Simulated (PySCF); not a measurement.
**InCl: density, localisation and related maps**

```csv
atom,x (Å),y (Å),z (Å)
In,0.0000,0.0000,-0.5726
Cl,0.0000,0.0000,1.8814
```

Core potentials replace the inner electrons of In.

The calculation used PBE0/aug-cc-pVDZ(-PP), non-relativistic Hamiltonian with scalar-relativistic core potentials where named, at a bond length of 2.454 Å (PySCF 2.14.0).

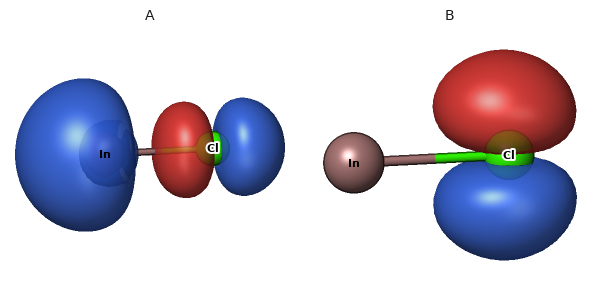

Figure 1. Two frontier orbitals, each drawn at the value that holds 80 % of its norm (blue and red are the two phases), in no order; of a degenerate pair one member is drawn.

Label each orbital by symmetry, say whether it is occupied, and order them by energy.

Answer. Orbital B: π, occupied, −8.21 eV; mainly on Cl (95 %).
Orbital A: σ, occupied, −7.36 eV; shared between the atoms (In 60 %, Cl 40 %).

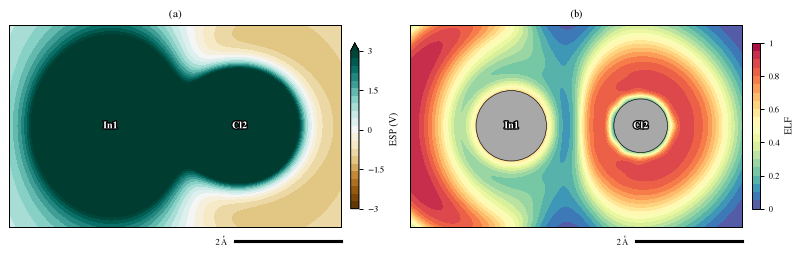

Figure 2. (a) electrostatic potential; (b) ELF on a plane that holds the molecular axis. Grey discs cover the atomic cores in the ELF map.

Read the bonding off the picture.

Answer. The plane passes through In and Cl nuclei.
In–Cl (2.45 Å): the ELF peaks at about 0.85 in the valence shell of Cl, 0.8 Å from its nucleus, and drops to about 0.15 between the two atoms.
The ELF also peaks beside Cl2, away from the bonds: lone-pair regions.
In this plane, outside the dense part of the molecule, the potential is most negative (−1.2 V) near Cl2.

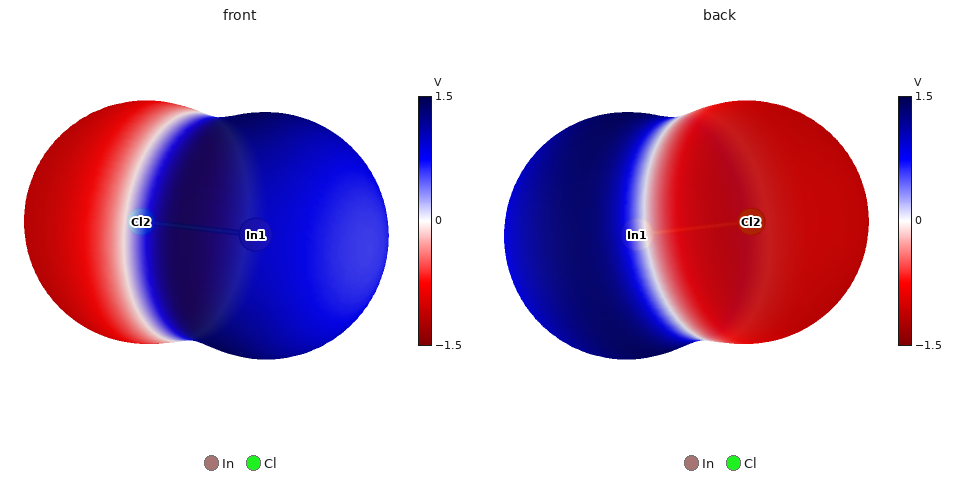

Figure 3. The molecular electrostatic potential painted on the density surface at 0.001 e/bohr³, seen from the front and from behind; red is negative and blue positive.

Describe the electrostatic potential map.

Answer. The most negative region (about −1.1 V) lies over Cl2, the most positive (about +1.4 V) over In1.
